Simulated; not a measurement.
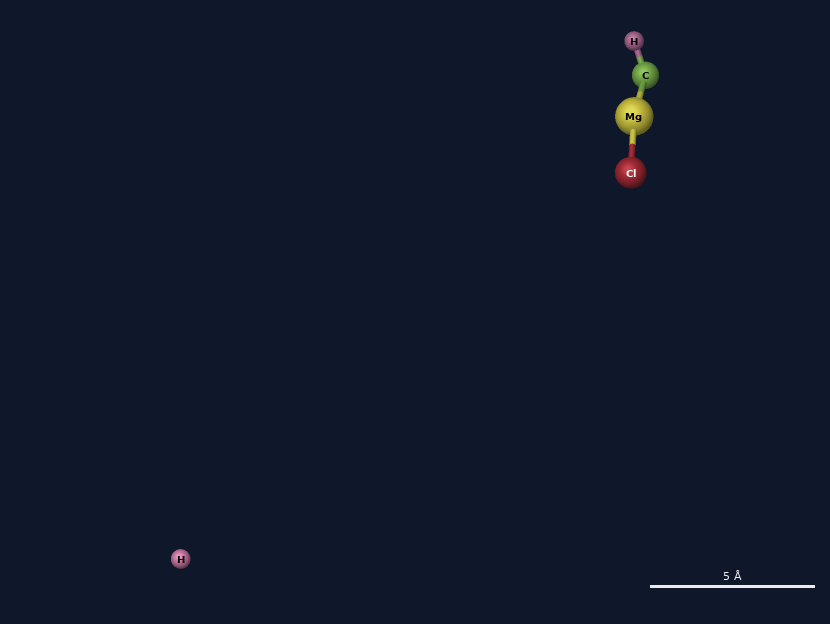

(Drawn from a calculation with the program.)

Ball-and-stick drawing of a structure. Every bond is drawn as one stick, whatever its order.

State: charge −1, singlet.

Description:

The species is CH₂ClMg⁻. Judged by distances it falls into 2 fragments: CHClMg, H. The point group is C1. Coordination, clear cases only: 1 C bent.

Run time: the PBE0-D4/def2-TZVPD run behind this (5 atoms in its input) took 1.8 min on 2 threads of Arm Neoverse V2. The host was shared with other jobs. The program was a development build.
